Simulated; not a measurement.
## Electronic structure of CH2BrLiSi in real space

Input file:

```
crystal:
  periodic: [false, false, false]
  atoms:
    - {symbol: C, position_ang: [-2.218682, 1.777359, 2.566539]}
    - {symbol: Br, position_ang: [-0.149841, 3.302763, 0.663158]}
    - {symbol: Li, position_ang: [-2.289835, 3.655737, 1.641573]}
    - {symbol: Si, position_ang: [-0.489426, 2.077765, 2.825304]}
    - {symbol: H, position_ang: [-2.750240, 1.318989, 3.415337]}
    - {symbol: H, position_ang: [-2.783951, 1.644342, 1.622728]}
basis:
  gaussian:
    orbitals: def2-TZVPD
output:
  forces: true
  orbitals: {seedname: orbitals}
hamiltonian:
  xc: pbe0
```

Command:

```sh
dft run input.yaml --threads 1 --pin off --max-ram 2610MiB --events-out events.jsonl --progress --plain --runs-dir runs
```

Geometry: r2SCAN-D4/def2-SVP.

These are results of isolated molecule in a Gaussian basis; Kohn-Sham density functional theory, functional PBE0, not measurements.

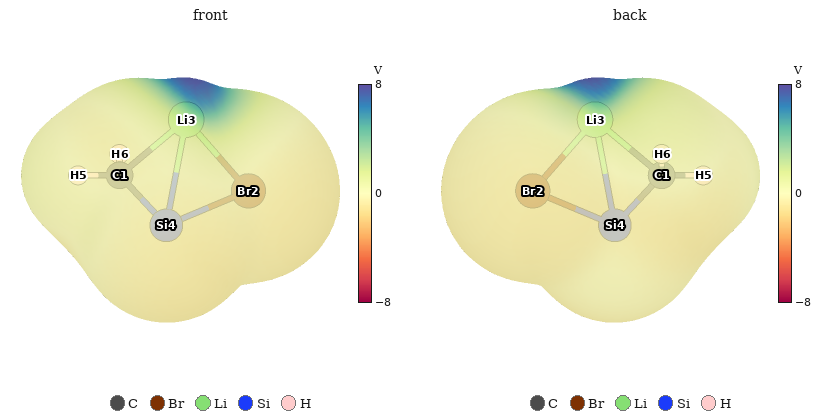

Figure 1. The electrostatic potential painted on the density surface at 0.001 e/bohr³, seen from the front and from behind; the colour scale runs from red (negative) to blue (positive).

Question: Where is the surface potential most negative and most positive?

Answer: The most negative region (about −0.8 V) lies over C1, the most positive (about +7.5 V) over Li3.

Question: What dipole moment does the calculation give?

Answer: Its dipole moment is 4.46 D.

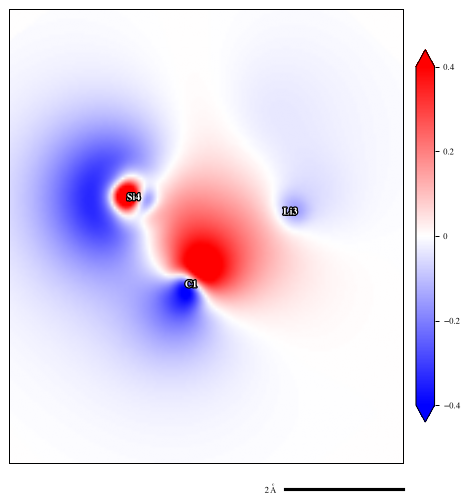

Figure 2. The HOMO−1 on the plane of atoms C1, Si4 and Li3 (values in Å⁻³ᐟ²; the overall sign is arbitrary).

Question: Describe this orbital and give its energy.

Answer: It lies mainly on Si4 (about 45 %), C1 (about 30 %) and Br2 (about 15 %). Its energy is −6.92 eV.

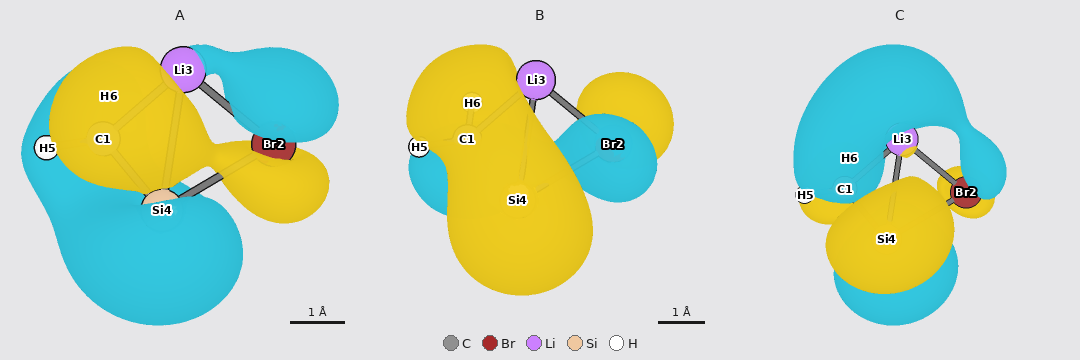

Figure 3. Three frontier orbitals at ±0.06 Å⁻³ᐟ² (yellow and cyan are the two phases), in no order.

Question: Order the three orbitals by energy and name them.

Answer: A is the HOMO−1 (−6.92 eV). By Hirshfeld shares it lies mainly on Si4 (about 45 %), C1 (about 30 %) and Br2 (about 15 %). B is the HOMO (−6.25 eV). It lies mainly on Si4 (about 45 %), C1 (about 30 %) and Br2 (about 15 %). C is the LUMO (−1.30 eV). By Hirshfeld shares it lies mainly on Si4 (about 50 %), Li3 (about 25 %), C1 (about 15 %) and Br2 (about 5 %).

Question: What is the HOMO–LUMO gap?

Answer: 4.95 eV between the orbital energies.

Cost: the run behind this (6 atoms in its input) took 25 s on one thread of Intel Xeon at 2.5 GHz (Skylake/Cascade Lake). The host was shared, so the time is rough. The program was a development build.
